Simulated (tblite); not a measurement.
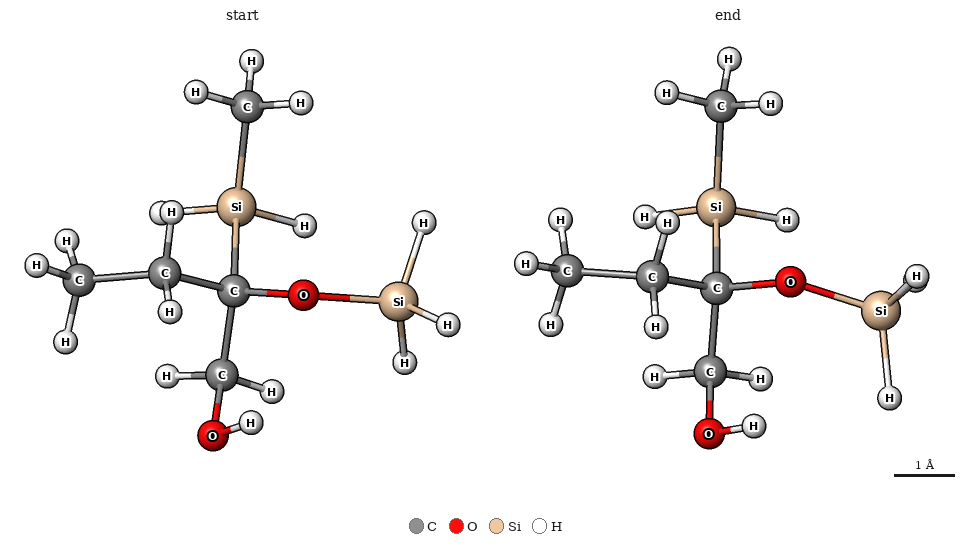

The structure of C₅H₁₆O₂Si₂ before (left) and after (right) a relaxation, at one scale.

A ball-and-stick model, seen from a free direction.

The calculation used tblite, GFN2-xTB geometry optimisation, gas phase. 

> Summarise the run.

Over 223 geometry steps the energy falls by 0.439 eV. The largest move after the best rigid fit is that of an H atom, 1.21 Å. By element the largest moves are H 1.21 Å, O 0.36 Å, C 0.21 Å, Si 0.16 Å. Near-neighbour distances that change, for instance: C–Si 2.023 → 1.926 Å, O–Si 1.671 → 1.608 Å, C–O 1.470 → 1.425 Å, C–C 1.572 → 1.530 Å. Bond angles that change, for instance: C–O–Si 125.3° → 136.4°, O–Si–H 108.6° → 98.7°, O–C–Si 116.9° → 107.2°. Among other motions, groups turn about C–O by about 30°.

The GFN2-xTB geometry optimisation behind this (25 atoms in its input) took 4.1 s of wall time on one thread of Arm Neoverse N1, with a peak memory of 0.19 GiB. The host was shared, so the time is rough.
